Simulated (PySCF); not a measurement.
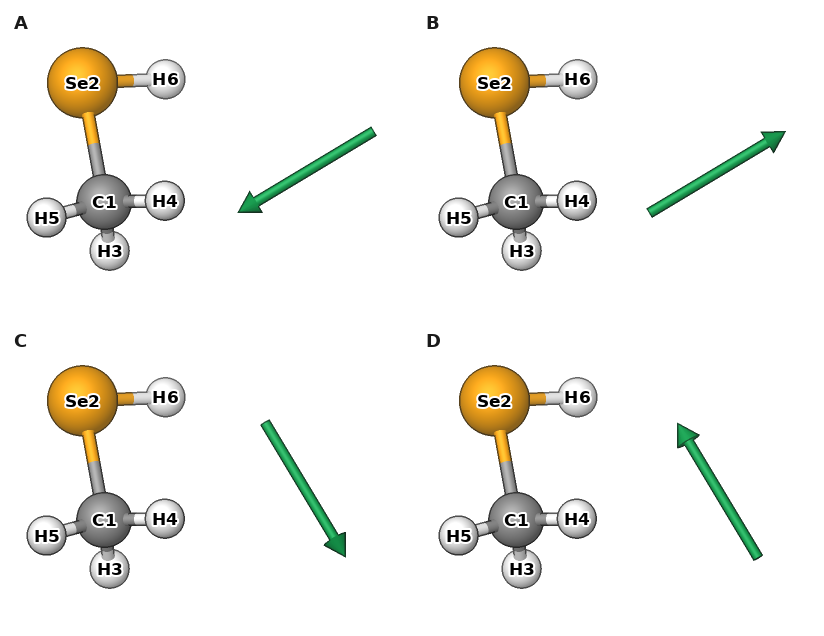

The same molecule four times, each with an arrow. The geometry was computed by an optimisation with GFN2-xTB. No frequency run is at hand to confirm it as a minimum. Properties computed with B3LYP/pcJ-1 (pcSseg-1 on Se), gas phase (PySCF 2.14.0).

Which arrow points along the dipole moment, from the negative to the positive end?

Answer. C. The dipole moment is 1.40 D; it points from the side of Se2 to the side of H3, H4 (the outermost atoms at the two ends).

The geometry is semi-empirical. Around Se such bond lengths and angles can be off by a tenth of an ångström or more and by several degrees, and values that hang on the shape move with them.

Timing: the PySCF run behind this (6 atoms in its input) took 4.7 s of wall time on one thread (processor not recorded).
